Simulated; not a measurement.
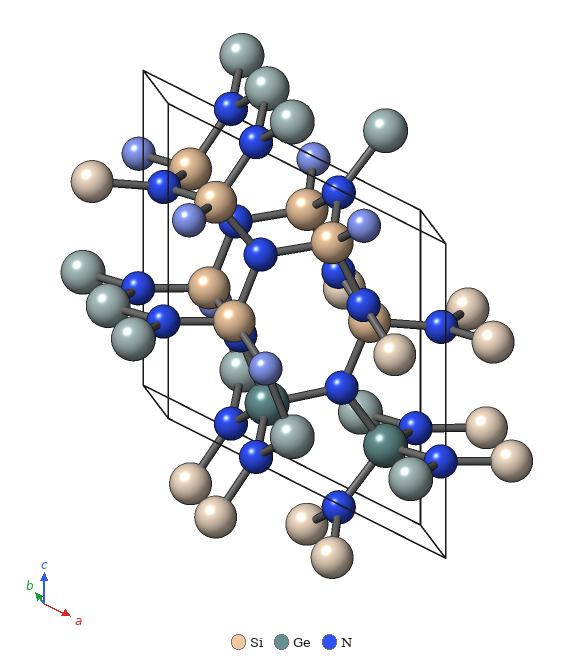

Ball-and-stick model, viewed slightly off an axis. The outline marks the conventional unit cell. The bonded neighbours beyond the faces are included, in fainter colours.

Si2GeN4, space group Pm (No. 6), a = 7.727 Å, b = 2.962 Å, c = 7.751 Å, α = 90.00°, β = 119.69°, γ = 90.00°. The model was built from a structure type filled with these elements by a generator (whether the compound takes this form wasn't checked). Earlier steps of the study, as a rule a relaxation of our own, may have changed the cell and positions, so they can lie some per cent off the listed ones. It went into a calculation with the program.

This one geometry was computed with an electronic-structure code (DFT, plane waves, PAW) at five levels of theory: PBE, PBE0, PBE with spin-orbit coupling, HSE06 and r2SCAN. It was relaxed beforehand with r2SCAN.

> Which level gives the highest pressure at this volume, and what does that say about its equilibrium volume?

Highest: PBE (6.0 GPa) and PBE with spin-orbit coupling (5.9 GPa), which points to the largest equilibrium volume. Lowest, with the smallest volume: PBE0 (-0.8 GPa) and HSE06 (-0.6 GPa). Levels within 0.5 GPa of each other can't be told apart.

> How does the band gap change with the level of theory?

PBE with spin-orbit coupling: a gap of 3.74 eV, indirect; PBE: a gap of 3.74 eV, indirect; r2SCAN: a gap of 4.27 eV, indirect; HSE06: a gap of 5.26 eV, indirect; PBE0: a gap of 6.01 eV, indirect.

> Collect the results in a table.

| level | cutoff (eV) | k-mesh of the run's cell | gap (eV) | pressure (GPa) |
| --- | --- | --- | --- | --- |
| PBE | 420 | 4×8×4 | 3.74 | 6.0 |
| PBE0 | 420 | 2×6×2 | 6.01 | -0.8 |
| PBE with spin-orbit coupling | 420 | 4×8×4 | 3.74 | 5.9 |
| HSE06 | 420 | 2×6×2 | 5.26 | -0.6 |
| r2SCAN | 500 | 4×8×4 | 4.27 | 0.0 |

Gaps are taken on the k-mesh, the band path or extra points of each run.

Run times: 5 timed runs behind this (inputs of 14 atoms) took 2.3 to 31 s of wall time each (median 5.3 s), on one NVIDIA H100 GPU, with 2 threads of AMD EPYC 7R13 (Zen 3). For example: PBE band structure, 2.3 s; r2SCAN single point, 3.3 s; PBE0 single point, 30 s; HSE06 single point, 31 s. Each time covers all that its run computed. The hosts were shared, so the times are rough. The program was a development build.
